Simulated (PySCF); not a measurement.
**Spin–spin coupling calculation of C$_{2}$H$_{11}$O$_{2}$PSi$_{2}$**

- system: C$_{2}$H$_{11}$O$_{2}$PSi$_{2}$
- method: CAM-B3LYP/6-31G indirect spin-spin coupling, non-relativistic, IEF-PCM chloroform (PySCF 2.14.0)

The geometry comes from this level: GFN2-xTB. It belongs to a series of runs on one base structure; here: solvent chloroform; CAM-B3LYP/6-31G.

Figures and captions count atoms from 1; the log counts them from 0 in places.

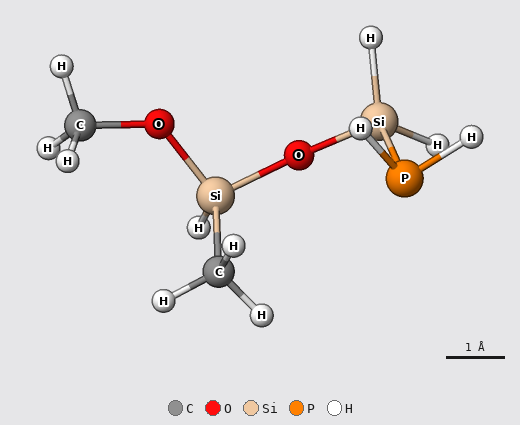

*The structure as given in the input (ball-and-stick view, seen at a tilt).*

## Results in brief

```csv
quantity,value
outcome,converged
total energy,−1153.382641 hartree
HOMO,−8.49 eV
LUMO,1.69 eV
dipole moment,1.94 D
hardware,"1 CPU thread, shared host"
wall time,33 s
peak memory,0.77 GiB
```

Settings noted for this run: solvent chloroform; CAM-B3LYP/6-31G.

## Input
```
{"job": {"kind": "j", "xc": "CAM-B3LYP", "basis": "6-31G", "solvent": "chloroform"}, "charge": 0, "multiplicity": 1}
C     -2.576533     1.474577    -0.424988
O     -1.222353     1.179713    -0.591752
Si    -0.544272    -0.246701    -0.962523
C     -0.911173    -1.588903     0.326956
O      1.038038     0.096003    -1.009298
Si     2.473602     0.308172    -0.301413
P      2.514763    -0.833543     1.628570
H     -3.005854     0.891991     0.393281
H     -3.136276     1.256970    -1.337475
H     -2.663172     2.537135    -0.195054
H     -0.851575    -0.658517    -2.330527
H     -0.349235    -2.495095     0.123864
H     -1.964293    -1.855823     0.353285
H     -0.629536    -1.253888     1.324206
H      2.674411     1.751169    -0.155980
H      3.435076    -0.298375    -1.221996
H      1.921000     0.161319     2.390566
H      3.788623    -0.419888     1.978623
```

The first line tells a small driver script what to run in PySCF; the rest is the geometry in Å.

Run as:
```bash
OMP_NUM_THREADS=1 python <driver script> task.json out
```

## Output
```
coarse grid: 16040 points
cycle   1  E = -1153.2870791064  dE =  9.656e-01  |g| = 9.662e-01  |ddm| = 3.770e+00
cycle   2  E = -1153.1754479413  dE =  1.116e-01  |g| = 1.274e+00  |ddm| = 2.009e+00
cycle   3  E = -1153.4737466941  dE = -2.983e-01  |g| = 7.660e-02  |ddm| = 1.158e+00
cycle   4  E = -1153.4749663152  dE = -1.220e-03  |g| = 3.994e-02  |ddm| = 1.141e-01
cycle   5  E = -1153.4753191483  dE = -3.528e-04  |g| = 9.989e-03  |ddm| = 3.950e-02
cycle   6  E = -1153.4753386525  dE = -1.950e-05  |g| = 2.850e-03  |ddm| = 1.169e-02
cycle   7  E = -1153.4753405312  dE = -1.879e-06  |g| = 5.367e-04  |ddm| = 3.601e-03
final grid: 139704 points
cycle   8  E = -1153.3826386791  dE = -5.393e-06  |g| = 3.066e-03  |ddm| = 1.040e-02
cycle   9  E = -1153.3826391853  dE = -5.062e-07  |g| = 2.834e-03  |ddm| = 4.820e-03
cycle  10  E = -1153.3826411217  dE = -1.936e-06  |g| = 3.279e-04  |ddm| = 2.212e-03
cycle  11  E = -1153.3826411423  dE = -2.062e-08  |g| = 6.604e-05  |ddm| = 3.261e-04
cycle  12  E = -1153.3826411435  dE = -1.170e-09  |g| = 1.863e-05  |ddm| = 1.154e-04
cycle  13  E = -1153.3826411436  dE = -1.128e-10  |g| = 5.412e-06  |ddm| = 3.677e-05
```

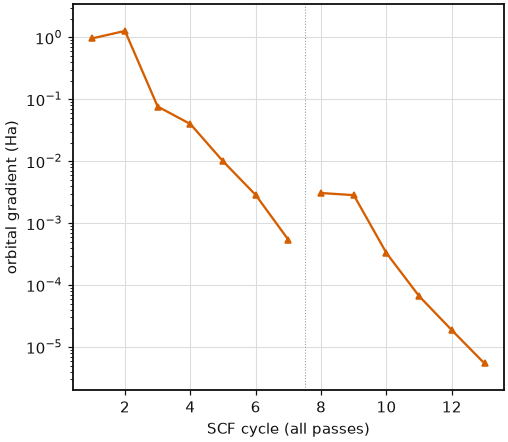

*Convergence of the self-consistent field: orbital gradient against the SCF cycle. The dotted line marks the change from a coarse to the final integration grid.*

The first 7 cycles use a coarse grid, the final grid takes over at cycle 8, and the field converges after 13 cycles in all.

```
converged SCF energy = -1153.3826411436

Indirect spin-spin couplings (Hz)
  i      j    bonds     total        FC       PSO       DSO        SD
  0 C    1 O    1      7.911     9.856    -1.793    -0.152         -
  0 C    2 Si   2     -1.757    -2.052     0.279     0.037    -0.020
  0 C    3 C    3     -0.104    -0.118     0.023    -0.009         -
  0 C    4 O    3     -1.413    -1.530     0.070     0.046         -
  0 C    7 H    1    150.216   148.842     0.485     0.889         -
  0 C    8 H    1    150.084   148.716     0.492     0.876         -
  0 C    9 H    1    157.604   156.337     0.427     0.841         -
  0 C   10 H    3     -0.412    -0.290     0.028    -0.150         -
  0 C   12 H    4      0.429     0.365    -0.035     0.098         -
  1 O    2 Si   1    -14.382    -8.890    -5.688     0.091     0.106
  1 O    3 C    2     -2.346    -2.571     0.216     0.009         -
  1 O    5 Si   3     -0.331    -0.338     0.015    -0.009    -0.000
  1 O    7 H    2     -2.666    -1.963    -0.748     0.044         -
  1 O    8 H    2     -2.705    -2.003    -0.751     0.049         -
  1 O    9 H    2     -9.876    -9.020    -0.886     0.030         -
  1 O   10 H    2     -8.100    -8.366     0.139     0.126         -
  1 O   11 H    3     -1.706    -2.006     0.071     0.229         -
  1 O   12 H    3      0.416     0.360     0.024     0.032         -
  1 O   13 H    3     -0.086    -0.113     0.055    -0.029         -
  1 O   15 H    4     -0.742    -0.871    -0.020     0.149         -
  2 Si   3 C    1    -66.810   -67.570     1.905    -0.125    -1.019
  2 Si   4 O    1     -1.087     3.663    -5.064     0.102     0.211
  2 Si   5 Si   2     -2.204    -2.279    -0.106    -0.039     0.219
  2 Si   6 P    3      1.202     1.154     0.026     0.002     0.020
  2 Si   7 H    3     -0.210    -0.326     0.100     0.028    -0.012
  2 Si   8 H    3     -0.488    -0.607     0.121     0.020    -0.022
  2 Si   9 H    3    -11.099   -11.147    -0.180     0.346    -0.118
  2 Si  10 H    1   -229.014  -229.865     1.886    -0.595    -0.440
  2 Si  11 H    2      5.662     5.489     0.307    -0.024    -0.111
  2 Si  12 H    2      4.341     4.190     0.299    -0.007    -0.140
  2 Si  13 H    2     11.153    10.959     0.304    -0.042    -0.068
  2 Si  14 H    3      0.007    -0.089    -0.042     0.172    -0.034
  2 Si  15 H    3     -3.830    -3.935    -0.059     0.215    -0.051
  2 Si  17 H    4      0.317     0.132    -0.035     0.219     0.001
  3 C    4 O    2     -1.476    -1.720     0.246    -0.003         -
  3 C    5 Si   3      0.493     0.487    -0.008     0.012     0.001
  3 C    6 P    4      6.856     6.779     0.088     0.053    -0.064
  3 C    7 H    4      0.233     0.049    -0.028     0.213         -
  3 C    8 H    4      0.283     0.349     0.046    -0.112         -
  3 C    9 H    4     -0.301    -0.136     0.091    -0.256         -
  3 C   10 H    2     21.478    21.722    -0.050    -0.195         -
  3 C   11 H    1    138.702   136.343     1.529     0.830         -
  3 C   12 H    1    134.683   132.263     1.611     0.809         -
  3 C   13 H    1    136.064   133.616     1.576     0.873         -
  3 C   17 H    5      0.900     1.119     0.038    -0.256         -
  4 O    5 Si   1    -10.417    -5.861    -4.760     0.087     0.117
  4 O    6 P    2     -7.153    -6.140     0.229    -0.004    -1.238
  4 O    7 H    4      0.217     0.077    -0.013     0.153         -
  4 O    8 H    4      0.260     0.137    -0.025     0.148         -
  4 O    9 H    4      0.420     0.306    -0.008     0.122         -
  4 O   10 H    2    -16.174   -16.248     0.077    -0.003         -
  4 O   11 H    3      0.183     0.244    -0.013    -0.048         -
  4 O   12 H    3     -3.190    -3.428     0.031     0.206         -
  4 O   13 H    3      0.108     0.090     0.059    -0.041         -
  4 O   14 H    2     -8.642    -8.580    -0.106     0.044         -
  4 O   15 H    2    -10.450   -10.355    -0.116     0.022         -
  4 O   16 H    3      0.389     0.424    -0.033    -0.002         -
  4 O   17 H    3     -3.753    -3.965     0.013     0.200         -
  5 Si   6 P    1     12.176    13.535     7.536    -0.097    -8.798
  5 Si  10 H    3     -4.431    -4.498    -0.109     0.255    -0.079
  5 Si  12 H    4      0.213     0.100    -0.100     0.215    -0.002
  5 Si  14 H    1   -219.722  -220.421     1.504    -0.439    -0.367
  5 Si  15 H    1   -213.173  -213.864     1.475    -0.439    -0.345
  5 Si  16 H    2      9.252     9.030     0.275    -0.039    -0.015
  5 Si  17 H    2      4.282     4.210     0.159    -0.039    -0.048
  6 P    8 H    6     -0.176    -0.005     0.117    -0.267    -0.021
  6 P   10 H    4      1.437     1.662     0.173    -0.366    -0.033
  6 P   11 H    5      2.602     2.054     0.333     0.243    -0.029
  6 P   12 H    5      3.931     3.908     0.310    -0.229    -0.059
  6 P   13 H    5      4.444     3.778     0.350     0.486    -0.171
  6 P   14 H    2     -8.876    -7.582    -0.740    -0.329    -0.225
  6 P   15 H    2     33.810    34.410    -0.285    -0.229    -0.086
  6 P   16 H    1    188.655   182.896     4.634     0.670     0.455
  6 P   17 H    1    194.715   188.810     4.811     0.627     0.467
  7 H    8 H    2    -14.979   -13.817     0.983    -2.145         -
  7 H    9 H    2    -16.718   -15.406     1.000    -2.313         -
  7 H   10 H    4     -0.376     0.382     0.190    -0.948         -
  7 H   11 H    5     -0.568    -0.077     0.265    -0.756         -
  7 H   12 H    5      1.149     0.117    -0.536     1.568         -
  7 H   13 H    5      0.550    -0.012    -0.296     0.857         -
  7 H   14 H    6     -0.388     0.001     0.127    -0.516         -
  7 H   15 H    6     -0.763    -0.021     0.185    -0.927         -
  7 H   16 H    7      0.192    -0.000    -0.054     0.247         -
  7 H   17 H    7     -0.508     0.003     0.098    -0.609         -
  8 H    9 H    2    -16.923   -15.591     1.012    -2.344         -
  8 H   10 H    4      0.628     0.170    -0.262     0.721         -
  8 H   11 H    5     -0.699    -0.018     0.294    -0.975         -
  8 H   13 H    5     -0.603    -0.018     0.288    -0.872         -
  8 H   14 H    6     -0.454     0.002     0.168    -0.624         -
  8 H   15 H    6     -0.668    -0.026     0.166    -0.808         -
  8 H   16 H    7     -0.330     0.003     0.177    -0.510         -
  8 H   17 H    7     -0.627    -0.001     0.178    -0.804         -
  9 H   10 H    4     -1.155    -0.162     0.379    -1.372         -
  9 H   11 H    5     -1.026    -0.123     0.426    -1.330         -
  9 H   12 H    5     -0.515     0.026     0.301    -0.842         -
  9 H   13 H    5     -0.422     0.001     0.213    -0.637         -
  9 H   15 H    6     -0.641     0.020     0.164    -0.825         -
  9 H   17 H    7     -0.462    -0.001     0.107    -0.567         -
 10 H   11 H    3     -1.404    -1.175     0.041    -0.270         -
 10 H   12 H    3     -1.573    -1.245     0.063    -0.391         -
 10 H   13 H    3      6.313     8.038     0.451    -2.176         -
 10 H   14 H    4     -0.522     0.466     0.174    -1.163         -
 10 H   15 H    4     -0.691    -0.286     0.056    -0.461         -
 10 H   16 H    5     -0.922    -0.022     0.177    -1.078         -
 10 H   17 H    5     -0.608     0.370     0.178    -1.156         -
 11 H   12 H    2    -20.009   -19.002     1.100    -2.107         -
 11 H   13 H    2    -19.534   -18.734     1.038    -1.838         -
 11 H   14 H    5     -0.848     0.054     0.185    -1.087         -
 11 H   15 H    5     -0.164    -0.003    -0.016    -0.145         -
 11 H   16 H    6     -0.234    -0.038     0.040    -0.236         -
 11 H   17 H    6     -0.680     0.196     0.092    -0.968         -
 12 H   13 H    2    -19.330   -18.412     1.060    -1.979         -
 12 H   14 H    5     -0.676     0.159     0.259    -1.095         -
 12 H   15 H    5     -0.814    -0.028     0.258    -1.043         -
 12 H   16 H    6     -0.281    -0.034     0.188    -0.435         -
 13 H   14 H    5     -0.458    -0.022     0.031    -0.467         -
 13 H   15 H    5     -0.713     0.002     0.118    -0.834         -
 13 H   16 H    6      1.346     0.138    -0.421     1.629         -
 14 H   15 H    2     15.687    17.396     0.135    -1.845         -
 14 H   16 H    3      5.195     4.782    -0.121     0.534         -
 14 H   17 H    3     -0.174    -0.190    -0.035     0.051         -
 15 H   16 H    3      9.836    11.658     0.194    -2.016         -
 15 H   17 H    3     -0.145    -0.104    -0.026    -0.014         -
 16 H   17 H    2    -19.387   -19.112     0.224    -0.499         -
```

Hardware used: one thread of Intel Xeon Platinum 8488C. The machine was shared with other jobs.
